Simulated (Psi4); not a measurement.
Single-point calculation of CH$_{3}$AlF

CH$_{3}$AlF, multiplicity 2, computed with CAM-B3LYP/def2-SVP, UKS (Psi4 1.11).

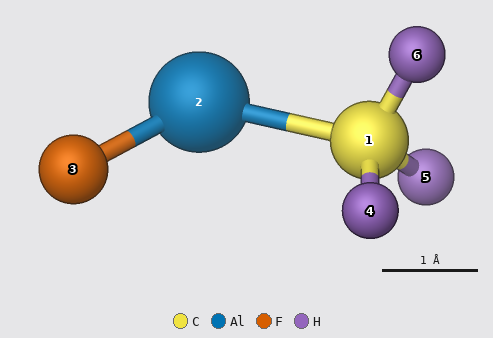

Fig. 1: The structure (ball-and-stick view, seen at an oblique angle; atoms are numbered from 1 in the order of the input). Sticks mark near contacts. Bond lengths as drawn: Al–C 1.93 Å, Al–F 1.64 Å and C–H 1.09 Å.

### Results in brief

| quantity | value |
| --- | --- |
| outcome | converged |
| total energy | −381.984179 hartree |
| basis functions | 61 |
| ⟨S²⟩ | 0.752 |
| dipole moment | 1.77 D |
| hardware | 1 thread of AMD EPYC (Zen 3), 32 GiB of memory available, shared host |
| wall time | 6.6 s |
| peak memory | 0.42 GiB |

### Input (input.dat)
```
memory 1.6 GB

molecule molecule1 {
  0 2
  C     -0.253600     0.825900    -0.238700
  Al     0.293100    -0.956200     0.245500
  F     -0.423400    -2.297600    -0.378600
  H     -1.075800     0.816000    -0.956100
  H     -0.573400     1.384500     0.645100
  H      0.581100     1.378900    -0.678200
  symmetry c1
}

set basis def2-SVP
set reference uks

energy("cam-b3lyp")
```

Run as:
```bash
psi4 input.dat output.dat -n 1
```

### Output
```
Psi4 1.11 release

   => Loading Basis Set <=

    Name: DEF2-SVP
    Role: ORBITAL
    Keyword: BASIS

         ---------------------------------------------------------
                                   SCF
                              UKS Reference
                        1 Threads,   1525 MiB Core
         ---------------------------------------------------------

  ==> Geometry <==

    Molecular point group: c1
    Full point group: C1

    Geometry (in Angstrom), charge = 0, multiplicity = 2:

       Center              X                  Y                   Z               Mass
    ------------   -----------------  -----------------  -----------------  -----------------
         C           -0.183845007627     1.742771091365    -0.166078358732    12.000000000000
         AL           0.362854992373    -0.039328908635     0.318121641268    26.981538530000
         F           -0.353645007627    -1.380728908635    -0.305978358732    18.998403162730
         H           -1.006045007627     1.732871091365    -0.883478358732     1.007825032230
         H           -0.503645007627     2.301371091365     0.717721641268     1.007825032230
         H            0.650854992373     2.295771091365    -0.605578358732     1.007825032230

  Running in c1 symmetry.

  Rotational constants: A =      1.18243  B =      0.19106  C =      0.16963 [cm^-1]
  Rotational constants: A =  35448.25148  B =   5727.77390  C =   5085.23149 [MHz]
  Nuclear repulsion =   89.951619135017012

  Charge       = 0
  Multiplicity = 2
  Electrons    = 31
  Nalpha       = 16
  Nbeta        = 15

  ==> Algorithm <==

  SCF Algorithm Type is DF.
  DIIS enabled.
  MOM disabled.
  Fractional occupation disabled.
  Guess Type is SAD.
  Energy threshold   = 1.00e-06
  Density threshold  = 1.00e-06
  Integral threshold = 1.00e-12

  ==> Primary Basis <==

  Basis Set: DEF2-SVP
    Blend: DEF2-SVP
    Number of shells: 29
    Number of basis functions: 61
    Number of Cartesian functions: 64
    Spherical Harmonics?: true
    Max angular momentum: 2

  ==> DFT Potential <==

   => LibXC <=

    Version 7.1.2

   => Composite Functional: CAM-B3LYP <=

    CAM-B3LYP Hyb-GGA Exchange-Correlation Functional

    Deriv               =              1
    GGA                 =           TRUE
    Meta                =          FALSE

    Exchange Hybrid     =           TRUE
    MP2 Hybrid          =          FALSE

   => Exchange Functionals <=

    0.3500         Becke 88 [omega = 0.3300]
    0.4600   Short-range recipe for B88 functional - erf [omega = 0.3300]

   => Exact (HF) Exchange <=

    0.4600            HF,LR [omega = 0.3300]
    0.1900               HF

   => Correlation Functionals <=

    0.1900   Vosko, Wilk & Nusair (VWN5)
    0.8100   Lee, Yang & Parr

   => LibXC Density Thresholds  <==

    XC_HYB_GGA_XC_CAM_B3LYP:  1.00E-14

   => Molecular Quadrature <=

    Radial Scheme          =       TREUTLER
    Pruning Scheme         =           NONE
    Nuclear Scheme         =       TREUTLER

    Blocking Scheme        =         OCTREE
    BS radius alpha        =              1
    Pruning alpha          =              1
    Radial Points          =             75
    Spherical Points       =            302
    Total Points           =         130770
    Total Blocks           =           1033
    Max Points             =            256
    Max Functions          =             60
    Weights Tolerance      =       1.00E-15

   => Loading Basis Set <=

    Name: (DEF2-SVP AUX)
    Role: JKFIT
    Keyword: DF_BASIS_SCF

  ==> Integral Setup <==

  DFHelper Memory: AOs need 0.029 GiB; user supplied 0.928 GiB.
  SCF_SUBTYPE=INCORE selected. In-core MEM_DF algorithm will be used.
  Using in-core AOs.

  ==> MemDFJK: Density-Fitted J/K Matrices <==

    J tasked:                   Yes
    K tasked:                   Yes
    wK tasked:                  Yes
    Omega:                3.300E-01
    Memory [MiB]:               950
    Algorithm:                 Core
    Schwarz Cutoff:           1E-12
    Mask sparsity (%):       0.9675
    Fitting Condition:        1E-10

   => Auxiliary Basis Set <=

  Basis Set: (DEF2-SVP AUX)
    Blend: DEF2-UNIVERSAL-JKFIT
    Number of shells: 106
    Number of basis functions: 334
    Number of Cartesian functions: 397
    Spherical Harmonics?: true
    Max angular momentum: 4

  Cached 100.0% of DFT collocation blocks in 0.189 [GiB].

  Minimum eigenvalue in the overlap matrix is 1.4079011462E-02.
  Reciprocal condition number of the overlap matrix is 2.6740087962E-03.
    Using symmetric orthogonalization.

  ==> Pre-Iterations <==

  SCF Guess: Superposition of Atomic Densities via on-the-fly atomic UHF (no occupation information).

   -------------------------
    Irrep   Nso     Nmo
   -------------------------
     A         61      61
   -------------------------
    Total      61      61
   -------------------------

  ==> Iterations <==

                           Total Energy        Delta E     RMS |[F,P]|

   @DF-UKS iter SAD:  -381.20486360796536   -3.81205e+02   0.00000e+00
   @DF-UKS iter   1:  -381.72876066479324   -5.23897e-01   1.20736e-02 ADIIS/DIIS
   @DF-UKS iter   2:  -381.69242590960221    3.63348e-02   1.34830e-02 ADIIS/DIIS
   @DF-UKS iter   3:  -381.98050511656152   -2.88079e-01   1.56525e-03 ADIIS/DIIS
   @DF-UKS iter   4:  -381.98360823806883   -3.10312e-03   5.58407e-04 ADIIS/DIIS
   @DF-UKS iter   5:  -381.98415784915858   -5.49611e-04   6.31958e-05 DIIS
   @DF-UKS iter   6:  -381.98417689885969   -1.90497e-05   1.76820e-05 DIIS
   @DF-UKS iter   7:  -381.98417885119420   -1.95233e-06   4.31252e-06 DIIS
   @DF-UKS iter   8:  -381.98417902616461   -1.74970e-07   1.09888e-06 DIIS
   @DF-UKS iter   9:  -381.98417903752681   -1.13622e-08   3.61630e-07 DIIS
  Energy and wave function converged.

  ==> Post-Iterations <==

   Electrons on quadrature grid:
      Nalpha   =   16.0000364723 ; deviation = 3.647e-05
      Nbeta    =   15.0000357221 ; deviation = 3.572e-05
      Ntotal   =   31.0000721943 ; deviation = 7.219e-05

   @Spin Contamination Metric:   2.266587977E-03
   @S^2 Expected:                7.500000000E-01
   @S^2 Observed:                7.522665880E-01
   @S   Expected:                5.000000000E-01
   @S   Observed:                5.000000000E-01

    Orbital Energies [Eh]
    ---------------------

    Alpha Occupied:

       1A    -56.115585     2A    -24.713025     3A    -10.244383
       4A     -4.221709     5A     -2.779638     6A     -2.777090
       7A     -2.773495     8A     -1.189740     9A     -0.766865
      10A     -0.522331    11A     -0.479330    12A     -0.474369
      13A     -0.462975    14A     -0.462963    15A     -0.407671
      16A     -0.244755

    Alpha Virtual:

      17A      0.001572    18A      0.076732    19A      0.093239
      20A      0.168152    21A      0.172616    22A      0.182151
      23A      0.199492    24A      0.366506    25A      0.396495
      26A      0.422483    27A      0.425565    28A      0.482387
      29A      0.524389    30A      0.529458    31A      0.593848
      32A      0.647489    33A      0.729482    34A      0.737019
      35A      0.738138    36A      0.791146    37A      0.874868
      38A      0.931877    39A      1.277834    40A      1.303824
      41A      1.339742    42A      1.341680    43A      1.400154
      44A      1.603990    45A      1.789334    46A      1.821126
      47A      1.825885    48A      1.908633    49A      2.011871
      50A      2.039951    51A      2.313461    52A      2.492583
      53A      2.499765    54A      2.752365    55A      2.981903
      56A      2.986403    57A      3.179982    58A      3.180624
      59A      3.247638    60A      3.268188    61A      3.552797

    Beta Occupied:

       1A    -56.113046     2A    -24.711211     3A    -10.240705
       4A     -4.217923     5A     -2.777156     6A     -2.772627
       7A     -2.769374     8A     -1.185631     9A     -0.759775
      10A     -0.514797    11A     -0.474176    12A     -0.472366
      13A     -0.461628    14A     -0.457154    15A     -0.384980

    Beta Virtual:

      16A     -0.048905    17A      0.019025    18A      0.083701
      19A      0.103893    20A      0.169713    21A      0.175435
      22A      0.195659    23A      0.207727    24A      0.371281
      25A      0.406644    26A      0.435424    27A      0.442700
      28A      0.508892    29A      0.535361    30A      0.542588
      31A      0.598962    32A      0.654927    33A      0.731662
      34A      0.739832    35A      0.742192    36A      0.807045
      37A      0.884363    38A      0.935539    39A      1.282850
      40A      1.307096    41A      1.341300    42A      1.343415
      43A      1.404202    44A      1.604161    45A      1.792651
      46A      1.821616    47A      1.826870    48A      1.914010
      49A      2.017245    50A      2.046324    51A      2.319751
      52A      2.498302    53A      2.504843    54A      2.755901
      55A      2.986337    56A      2.990008    57A      3.181874
      58A      3.182432    59A      3.250037    60A      3.272627
      61A      3.556894

    Final Occupation by Irrep:
              A
    DOCC [    15 ]
    SOCC [     1 ]
    NA   [    16 ]
    NB   [    15 ]

  @DF-UKS Final Energy:  -381.98417903752681

   => Energetics <=

    Nuclear Repulsion Energy =             89.9516191350170118
    One-Electron Energy =                -708.5927072414799568
    Two-Electron Energy =                 263.2933575053472168
    DFT Exchange-Correlation Energy =     -26.6364484364111043
    Empirical Dispersion Energy =           0.0000000000000000
    VV10 Nonlocal Energy =                  0.0000000000000000
    Total Energy =                       -381.9841790375268147

  UHF NO Occupations:
  HONO-2 :   14  A 1.9999278
  HONO-1 :   15  A 1.9990330
  HONO-0 :   16  A 1.0000000
  LUNO+0 :   17  A 0.0009670
  LUNO+1 :   18  A 0.0000722
  LUNO+2 :   19  A 0.0000511
  LUNO+3 :   20  A 0.0000177

Computation Completed

Properties will be evaluated at   0.000000,   0.000000,   0.000000 [a0]

Properties computed using the SCF density matrix

 Multipole Moments:

 ------------------------------------------------------------------------------------
     Multipole            Electronic (a.u.)      Nuclear  (a.u.)        Total (a.u.)
 ------------------------------------------------------------------------------------

 L = 1.  Multiply by 2.5417464519 to convert [e a0] to [Debye]
 Dipole X            :          0.9600229           -0.8080379            0.1519850
 Dipole Y            :         -6.6083554            7.2731852            0.6648297
 Dipole Z            :          0.8607600           -0.7294893            0.1312707
 Magnitude           :                                                    0.6944998

 ------------------------------------------------------------------------------------

	total time  =          5 seconds =       0.08 minutes

    Psi4 run time: 0:00:05.29
```
